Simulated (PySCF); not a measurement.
# C$_{2}$H$_{3}$ClF: geometry relaxation

C$_{2}$H$_{3}$ClF, multiplicity 2, computed with PBE0-D3(BJ)/def2-SVP geometry optimisation, gas phase (PySCF 2.14.0).

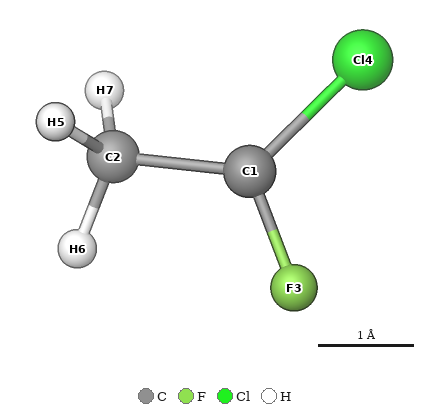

The starting structure (ball-and-stick view, seen at a tilt; atoms are numbered from 1 in the order of the input). Bond lengths as drawn: C–C 1.51 Å, C–Cl 1.73 Å, C–F 1.31 Å and C–H 1.08 Å.

## The input
```
{"job": {"xc": "PBE0", "basis": "def2-SVP", "d3": "d3bj", "grid": 2, "kind": "geom", "shake": 0.01}, "charge": 0, "multiplicity": 2}
C      0.768870     0.090686     0.277873
C     -0.684121    -0.156256    -0.032472
F      1.585020    -0.920496     0.103456
Cl     1.494059     1.630497    -0.056792
H     -1.286229    -0.113250     0.867705
H     -0.780034    -1.146413    -0.453798
H     -1.066947     0.581229    -0.728819
```

The first line tells a small driver script what to run in PySCF; the rest is the geometry in Å.

Launch command:
```bash
OMP_NUM_THREADS=1 python <driver script> task.json out
```

## Log
```
step   0  E = -637.38160072  max force = 0.021686
step   1  E = -637.38285995  max force = 0.008501
step   2  E = -637.38342448  max force = 0.003813
step   3  E = -637.38364620  max force = 0.001227
step   4  E = -637.38424636  max force = 0.006214
step   5  E = -637.38483451  max force = 0.018262
step   6  E = -637.38559778  max force = 0.010040
step   7  E = -637.38625203  max force = 0.003871
step   8  E = -637.38645406  max force = 0.000375
step   9  E = -637.38645685  max force = 0.000136
optimisation converged
```

## Trajectory as extended XYZ (Å, eV, eV/Å), 10 frames, from step=0 to step=9
```
7
Properties=species:S:1:pos:R:3:forces:R:3 step=0 energy=-17344.03678
C     0.7689    0.0907    0.2779   -0.7917   0.5956   0.1891
C    -0.6841   -0.1563   -0.0325    1.1151   0.3823   0.1812
F     1.5850   -0.9205    0.1035    0.4735  -0.5144  -0.1819
Cl    1.4941    1.6305   -0.0568   -0.1591  -0.2382  -0.0178
H    -1.2862   -0.1133    0.8677   -0.3534   0.0576   0.5353
H    -0.7800   -1.1464   -0.4538   -0.0765  -0.6165  -0.3153
H    -1.0670    0.5812   -0.7288   -0.2078   0.3336  -0.3906
7
Properties=species:S:1:pos:R:3:forces:R:3 step=1 energy=-17344.07105
C     0.7968    0.0472    0.2692   -0.0196   0.0112  -0.4371
C    -0.6599   -0.1655    0.0368   -0.1527  -0.0420   0.0672
F     1.5835   -0.8600   -0.3033    0.0709  -0.1144   0.1085
Cl    1.4283    1.6414    0.0582    0.0024   0.1263   0.1812
H    -1.2353   -0.1405    0.9757    0.0353   0.0409   0.0097
H    -0.7957   -1.1550   -0.4249   -0.0064   0.0177   0.0657
H    -1.0876    0.5983   -0.6346    0.0700  -0.0396   0.0047
7
Properties=species:S:1:pos:R:3:forces:R:3 step=2 energy=-17344.08641
C     0.7941    0.0532    0.2120    0.0166  -0.0331   0.0871
C    -0.6689   -0.1682    0.0246    0.1736   0.0427  -0.0549
F     1.6065   -0.8714   -0.2956   -0.0878   0.1605  -0.0327
Cl    1.4398    1.6558    0.1115   -0.1012  -0.1961  -0.0012
H    -1.2116   -0.1151    0.9813    0.0157   0.0459   0.0165
H    -0.8203   -1.1689   -0.4041    0.0007  -0.0098   0.0296
H    -1.1095    0.5804   -0.6528   -0.0176  -0.0101  -0.0446
7
Properties=species:S:1:pos:R:3:forces:R:3 step=3 energy=-17344.09244
C     0.7927    0.0490    0.2171    0.0431  -0.0490   0.0631
C    -0.6654   -0.1692    0.0235    0.0356   0.0149  -0.0129
F     1.6040   -0.8615   -0.3126   -0.0186   0.0587  -0.0544
Cl    1.4275    1.6506    0.1264   -0.0299  -0.0343   0.0196
H    -1.2082   -0.1003    0.9794   -0.0096   0.0424  -0.0071
H    -0.8190   -1.1749   -0.3919   -0.0067  -0.0153   0.0339
H    -1.1016    0.5723   -0.6650   -0.0138  -0.0174  -0.0421
7
Properties=species:S:1:pos:R:3:forces:R:3 step=4 energy=-17344.10877
C     0.7944    0.0334    0.2263   -0.0049  -0.1102  -0.0096
C    -0.6560   -0.1760    0.0194   -0.2162  -0.0389   0.0962
F     1.6020   -0.8189   -0.3896    0.1181  -0.1466  -0.1232
Cl    1.3940    1.6388    0.2068    0.1221   0.3196   0.0903
H    -1.2040   -0.0300    0.9640   -0.0322   0.0375  -0.0521
H    -0.8232   -1.2048   -0.3265   -0.0089  -0.0294   0.0395
H    -1.0770    0.5235   -0.7235    0.0221  -0.0321  -0.0411
7
Properties=species:S:1:pos:R:3:forces:R:3 step=5 energy=-17344.12478
C     0.8020   -0.0107    0.2238   -0.0830  -0.1515  -0.1709
C    -0.6353   -0.1980    0.0087   -0.7003  -0.1288   0.2630
F     1.5894   -0.6748   -0.6009    0.3616  -0.4665  -0.2989
Cl    1.3219    1.5874    0.4484    0.4125   0.9390   0.3251
H    -1.1783    0.1736    0.8923   -0.0579  -0.0603  -0.1126
H    -0.8536   -1.2654   -0.1216   -0.0628  -0.0748  -0.0123
H    -1.0160    0.3539   -0.8738    0.1299  -0.0572   0.0066
7
Properties=species:S:1:pos:R:3:forces:R:3 step=6 energy=-17344.14554
C     0.7996    0.0081    0.2155   -0.0317  -0.1586  -0.0161
C    -0.6451   -0.1945    0.0129   -0.3817  -0.0405   0.1406
F     1.5965   -0.7167   -0.5526    0.1963  -0.2517  -0.2044
Cl    1.3537    1.6134    0.3974    0.2050   0.5163   0.1632
H    -1.1916    0.1237    0.9142   -0.0354  -0.0031  -0.0813
H    -0.8486   -1.2588   -0.1686    0.0037  -0.0221   0.0195
H    -1.0342    0.3907   -0.8418    0.0437  -0.0403  -0.0215
7
Properties=species:S:1:pos:R:3:forces:R:3 step=7 energy=-17344.16335
C     0.8021    0.0077    0.2023    0.0082  -0.0983   0.0385
C    -0.6478   -0.2016    0.0143   -0.1795   0.0188   0.0363
F     1.5917   -0.6814   -0.6099    0.0900  -0.0992  -0.1143
Cl    1.3621    1.6114    0.4680    0.0719   0.1990   0.0666
H    -1.1963    0.1736    0.8898   -0.0226   0.0003  -0.0381
H    -0.8572   -1.2743   -0.1074    0.0243   0.0047   0.0173
H    -1.0245    0.3306   -0.8802    0.0077  -0.0253  -0.0063
7
Properties=species:S:1:pos:R:3:forces:R:3 step=8 energy=-17344.16885
C     0.8059    0.0026    0.1950    0.0055   0.0022   0.0046
C    -0.6496   -0.2051    0.0155   -0.0142   0.0118  -0.0193
F     1.5840   -0.6449   -0.6658   -0.0034  -0.0004  -0.0052
Cl    1.3688    1.6007    0.5325    0.0049   0.0001   0.0010
H    -1.2026    0.2245    0.8607   -0.0040  -0.0026   0.0035
H    -0.8623   -1.2824   -0.0454    0.0009  -0.0041   0.0068
H    -1.0140    0.2705   -0.9153    0.0104  -0.0070   0.0085
7
Properties=species:S:1:pos:R:3:forces:R:3 step=9 energy=-17344.16892
C     0.8061    0.0019    0.1940    0.0037   0.0070   0.0030
C    -0.6498   -0.2052    0.0157   -0.0038   0.0035  -0.0052
F     1.5816   -0.6402   -0.6733   -0.0013  -0.0009  -0.0014
Cl    1.3707    1.5981    0.5396   -0.0001  -0.0062  -0.0018
H    -1.2032    0.2308    0.8573   -0.0008  -0.0021   0.0016
H    -0.8634   -1.2829   -0.0371   -0.0003  -0.0002   0.0025
H    -1.0118    0.2633   -0.9192    0.0025  -0.0010   0.0015
```

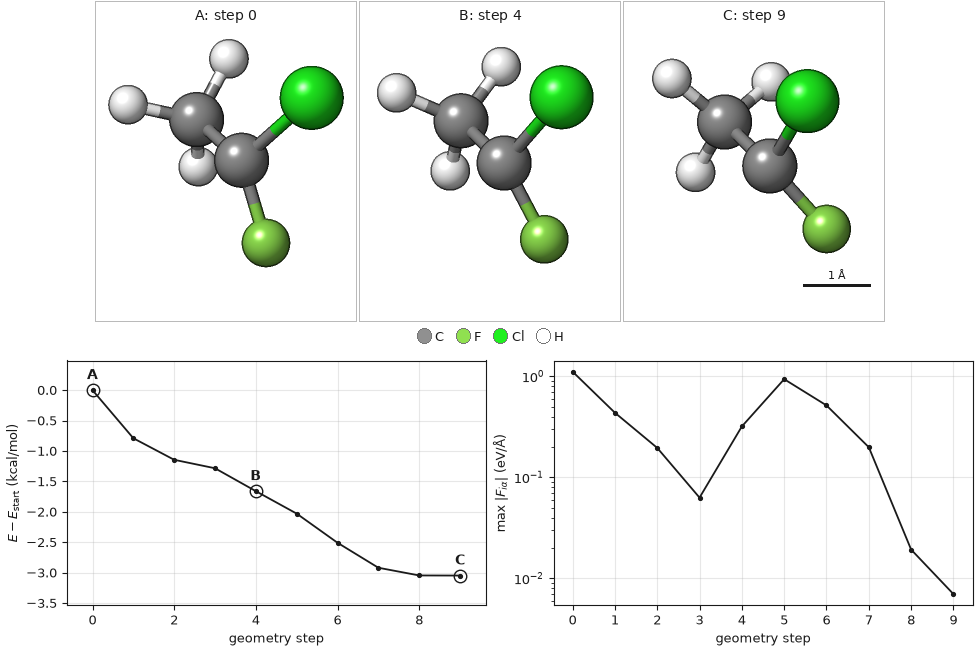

Frames of the relaxation (ball-and-stick view, seen at a tilt) above the curves, on which the letters mark them (steps are counted from 0).

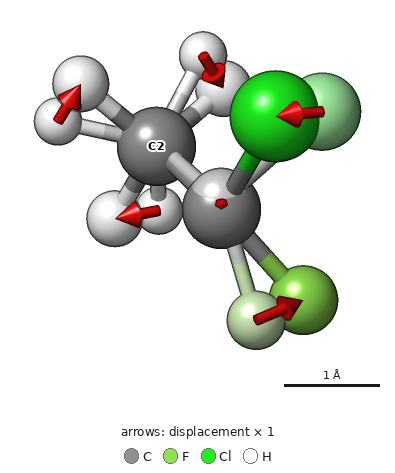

Start (faint) and end (solid) with the displacements as red arrows, at true length (ball-and-stick view, seen at a tilt). The two geometries are laid on each other by the best rigid fit. Over 9 geometry steps the energy falls by 3.05 kcal/mol. The largest force component goes from 1.1 to 0.007 eV/Å. The largest move after the best rigid fit is that of F3, 0.60 Å. By element the largest moves are F 0.60 Å, Cl 0.56 Å, H 0.50 Å, C 0.10 Å. Among the contacts that change: C1–C2 1.506 → 1.481 Å, C2–H7 1.084 → 1.107 Å, C1–F3 1.311 → 1.329 Å, C2–H5 1.084 → 1.098 Å. Among the angles that change: C2–C1–Cl4 120.6° → 118.3°. (Atoms are counted from 1 in the order of the input.)

## Results in brief

| quantity | value |
| --- | --- |
| outcome | converged |
| total energy | −637.386457 hartree |
| ⟨S²⟩ | 0.753 |
| dipole moment | 1.74 D |
| point group | C1 |
| hardware | 1 CPU thread, shared host |
| wall time | 35 s |
| peak memory | 0.39 GiB |

Hardware used: one thread of Arm Neoverse V1. The machine was shared with other jobs.
